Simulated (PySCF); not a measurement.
# One shape, several levels: quartet [OF2]+

We compute a comparison of 6 runs (U-r2SCAN/cc-pVTZ, U-wB97X/cc-pVTZ, UB2PLYP/cc-pVTZ, UM06-L/cc-pVTZ, UPBE/cc-pVTZ, UPBE0/cc-pVTZ) of quartet [OF2]+. The job is set up through a Python script.

The calculation is run with PySCF 2.14.0.

2 further runs of the same task are left out: 2 set aside as unsound or not needed. Runs told in other sessions of the task aren't counted.

## 1. The structure to begin with

[OF2]+: 3 atoms, total charge +1, spin state quartet. As SMILES of the parent species, `F[O+]F`. The shape is that of a GFN2-xTB optimisation. That shape belongs to the parent species and isn't relaxed for this state.

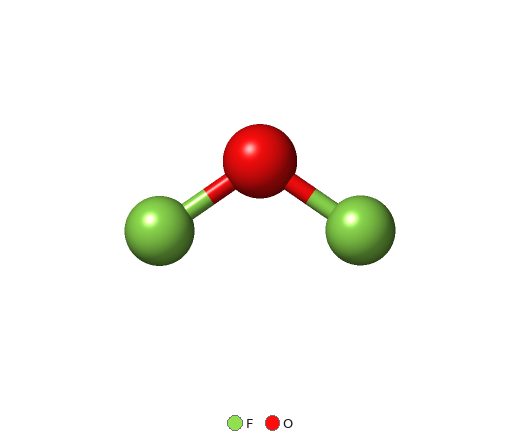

The structure, seen from a chosen angle (fluorine green, oxygen red).

## 2. A single-point energy at U-r2SCAN/cc-pVTZ (run 1)

The input, input.py:

```python
from pyscf import gto, dft

molecule = gto.M(
    atom='''
F      1.754271    -0.565727     0.905065
O      0.001134     0.916366     0.100968
F     -1.755404    -0.350620    -1.006052
''',
    unit='bohr',
    basis='cc-pvtz',
    charge=1,
    max_memory=1860,
    verbose=4,
    spin=3,
)

ks = dft.UKS(molecule)
ks.xc = 'r2scan'
ks.conv_tol = 1e-10
ks.grids.level = 5
ks.kernel()
if not ks.converged:
    ks = ks.newton().run(ks.mo_coeff, ks.mo_occ)

etot = ks.e_tot
print(f'total energy: {etot:.8f} hartree')
```

On the command line:

```sh
$ OMP_NUM_THREADS=1 python input.py
```

What it wrote:

```text
PySCF version 2.14.0

[INPUT] num. atoms = 3
[INPUT] num. electrons = 25
[INPUT] charge = 1
[INPUT] spin (= nelec alpha-beta = 2S) = 3
[INPUT] symmetry False subgroup None
[INPUT] Mole.unit = bohr
[INPUT] Symbol           X                Y                Z      unit          X                Y                Z       unit  Magmom
[INPUT]  1 F      0.928320234978  -0.299369836002   0.478939772401 AA    1.754271000000  -0.565727000000   0.905065000000 Bohr   0.0
[INPUT]  2 O      0.000600086957   0.484920004062   0.053429964632 AA    0.001134000000   0.916366000000   0.100968000000 Bohr   0.0
[INPUT]  3 F     -0.928919792758  -0.185540113693  -0.532379791400 AA   -1.755404000000  -0.350620000000  -1.006052000000 Bohr   0.0

nuclear repulsion = 79.4411481248139
number of shells = 27
number of NR pGTOs = 126
number of NR cGTOs = 90
basis = cc-pvtz
ecp = {}

[... 43 lines left out ...]
[... the frontier-level lines of each cycle are left out ...]
[... 11 lines left out ...]
[... 11 lines left out ...]
[... 11 lines left out ...]
[... 11 lines left out ...]
[... 11 lines left out ...]
[... 11 lines left out ...]
[... 5 lines left out ...]

cycle= 15 E= -273.931973306343  delta_E= -3.24e-10  |g|= 1.87e-05  |ddm|= 8.73e-05


cycle= 16 E= -273.931973307319  delta_E= -9.76e-10  |g|= 4.6e-06  |ddm|= 0.000328


cycle= 17 E= -273.931973307641  delta_E= -3.22e-10  |g|= 3.17e-06  |ddm|= 0.00022


cycle= 18 E= -273.93197330774  delta_E= -9.91e-11  |g|= 2.32e-06  |ddm|= 0.000156


Extra cycle  E= -273.931973307631  delta_E= 1.09e-10  |g|= 1.71e-05  |ddm|= 1.52e-05
converged SCF energy = -273.931973307631  <S^2> = 3.7643829  2S+1 = 4.007185
total energy: -273.93197331 hartree
```

It took 52 s on 1 thread of Arm Neoverse V2, shared host; peak memory 0.49 GiB.

## 3. A single-point energy at U-wB97X/cc-pVTZ (run 2)

The input, start.xyz:

```xyz
3

F      0.928320    -0.299370     0.478940
O      0.000600     0.484920     0.053430
F     -0.928920    -0.185540    -0.532380
```

The input, job.py:

```python
from pyscf import gto, dft

system = gto.Mole()
system.atom = 'start.xyz'
system.charge = 1
system.basis = 'cc-pvtz'
system.max_memory = 1860
system.verbose = 3
system.spin = 3
system.build()

calc0 = dft.UKS(system)
calc0.xc = 'wb97x'
calc0.conv_tol = 1e-10
calc0.grids.level = 5
calc0.kernel()
if not calc0.converged:
    calc0 = calc0.newton().run(calc0.mo_coeff, calc0.mo_occ)

etot = calc0.e_tot
print('E(%s) = %.9f' % ('WB97X', etot))
```

On the command line:

```sh
$ OMP_NUM_THREADS=1 python job.py
```

What it wrote:

```text
WARN: HOMO -0.00705148773365849 >= LUMO -0.477421651067692

converged SCF energy = -273.952250427631  <S^2> = 3.7681128  2S+1 = 4.0090462
E(WB97X) = -273.952250428
```

It took 29 s on 1 thread of Arm Neoverse V2, shared host; peak memory 0.45 GiB.

Runs 3 to 5 aren't shown in full; the table further down has their settings and results.

## 4. A single-point energy at UPBE0/cc-pVTZ (run 6)

The input, input.xyz:

```xyz
3

F      0.928320    -0.299370     0.478940
O      0.000600     0.484920     0.053430
F     -0.928920    -0.185540    -0.532380
```

The input, job.py:

```python
from pyscf import gto, dft

molecule = gto.M(
    atom='input.xyz',
    spin=3,
    max_memory=1860,
    basis='cc-pvtz',
    verbose=3,
    charge=1,
)

mf = dft.UKS(molecule)
mf.xc = 'pbe0'
mf.conv_tol = 1e-10
mf.grids.level = 5
mf.kernel()
if not mf.converged:
    mf = mf.newton().run(mf.mo_coeff, mf.mo_occ)

energy = mf.e_tot
print('E = %.10f Eh' % energy)
```

On the command line:

```sh
$ OMP_NUM_THREADS=1 python job.py
```

What it wrote:

```text
WARN: HOMO -0.0295147314510906 >= LUMO -0.446440565368231

WARN: HOMO -0.66766460520846 >= LUMO -0.772306766012282

WARN: HOMO -0.584267355848249 >= LUMO -0.72652374907498

WARN: HOMO -0.549169426568474 >= LUMO -0.684232064561201

WARN: HOMO -0.552353212559103 >= LUMO -0.678624751103035

WARN: HOMO -0.55333273234687 >= LUMO -0.678094837692125

WARN: HOMO -0.554003469069816 >= LUMO -0.677820526613512

WARN: HOMO -0.554217564461753 >= LUMO -0.677897779801427

WARN: HOMO -0.554135814358641 >= LUMO -0.677786848735447

WARN: HOMO -0.554124838780844 >= LUMO -0.67778402671105

WARN: HOMO -0.554125656290301 >= LUMO -0.677784627166648

WARN: HOMO -0.554129947728763 >= LUMO -0.677785951581145

WARN: HOMO -0.554118409049865 >= LUMO -0.677784660498306

WARN: HOMO -0.554122539469695 >= LUMO -0.677784640075936

WARN: HOMO -0.55412352827301 >= LUMO -0.6777863917159

WARN: HOMO -0.554123039761732 >= LUMO -0.677785650344999

WARN: HOMO -0.55412310471681 >= LUMO -0.677785462945867

converged SCF energy = -273.760061548705  <S^2> = 3.7686093  2S+1 = 4.0092938
E = -273.7600615487 Eh
```

Run time: 21 s. Hardware: 1 thread of Arm Neoverse V2, shared host; peak memory 0.44 GiB.

## 5. The series

```csv
run,level,frozen core orbitals,energy (Eh),HOMO energy (eV),⟨S²⟩,wall time
1,U-r2SCAN/cc-pVTZ,–,-273.931973,-13.52,3.764,52 s
2,U-wB97X/cc-pVTZ,–,-273.952250,-17.47,3.768,29 s
3,UB2PLYP/cc-pVTZ,3,-273.868693,-17.57,3.798,23 s
4,UM06-L/cc-pVTZ,–,-273.990217,-13.22,3.764,42 s
5,UPBE/cc-pVTZ,–,-273.799255,-12.72,3.755,18 s
6,UPBE0/cc-pVTZ,–,-273.760062,-15.08,3.769,21 s
```

## 6. What came out

| quantity | value |
| --- | --- |
| run 6: total energy | -273.76006 Eh |
| run 6: HOMO energy (highest over α and β) | -15.08 eV |
| run 6: ⟨S²⟩ | 3.769 |

**Reading.** Totals of different functionals can't be ranked against each other. All runs together took 3.1 min, the longest 52 s.
